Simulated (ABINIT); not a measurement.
# BH₃: zone-centre modes as displacements

BH₃ in the cubic space group Pm3̄m. Drawn are two of the zone-centre modes. The arrows give direction and relative size of each atom's displacement. Modes computed with LDA in ABINIT, at the computed lattice constants.

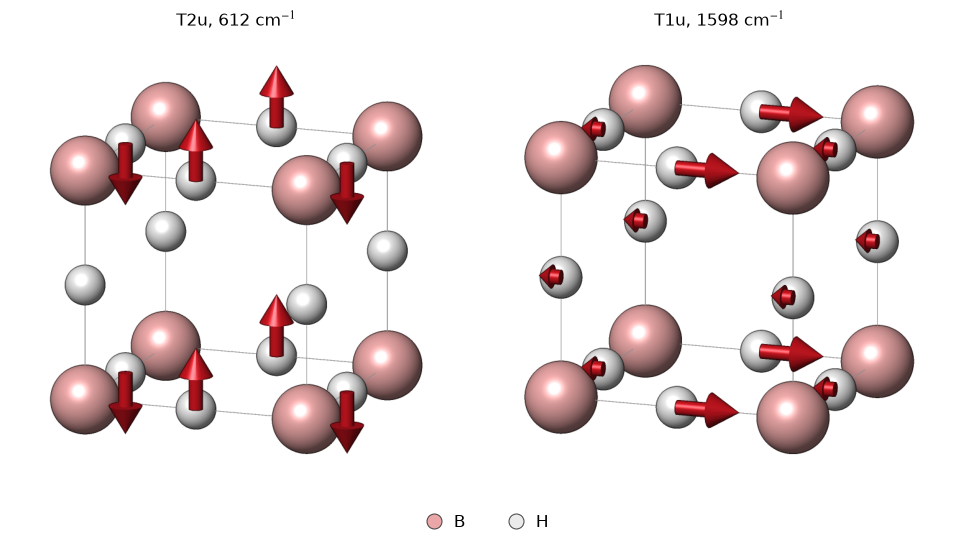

The T2u mode at 612 cm⁻¹ is threefold, so the motion can also point elsewhere; in it only H atoms move. The T1u mode at 1598 cm⁻¹ is threefold, so the motion can also point elsewhere; in it H has 99 % of the kinetic energy.

This is a hypothetical crystal: its structure was drawn up for calculations, not measured.

Measured cost of this study's runs, whether or not they are used above (ABINIT, LDA, BH3, 4 atoms, k-mesh 12×12×12, cutoff 34 Ha), on shared hosts:

| run | hardware | wall time |
| --- | --- | --- |
| single point | 2 MPI ranks of Arm Neoverse N1 | 23 s |
| zone-centre linear response | 2 MPI ranks of Arm Neoverse N1 | 2.3 min |
| zone-centre analysis | 1 thread of Arm Neoverse N1 | 0.56 s |

Each time is that of one step. Some steps read the files of earlier runs, which need not all be listed here.
